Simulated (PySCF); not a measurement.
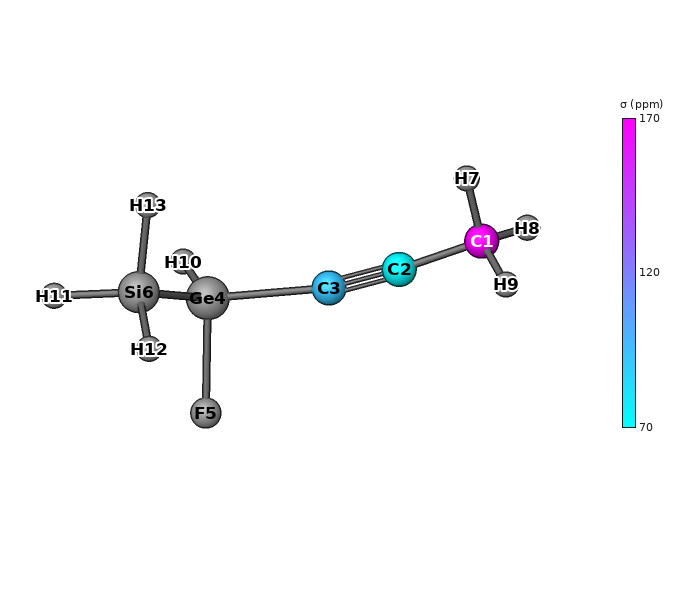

Atoms are coloured by their isotropic NMR shieldings (C only, the others grey). Geometry: a frame of a GFN2-xTB molecular-dynamics simulation, not a minimum. Properties computed with GIAO PBE0/pcSseg-1 NMR shielding, non-relativistic, gas phase (PySCF 2.14.0).

List the isotropic NMR shieldings of the C atoms.

| atom | σ (ppm) |
| --- | --- |
| C1 | 169.5 |
| C2 | 72.0 |
| C3 | 92.3 |

The PBE0/pcSseg-1 NMR shielding run behind this (13 atoms in its input) took 54 s of wall time on one thread (processor not recorded).
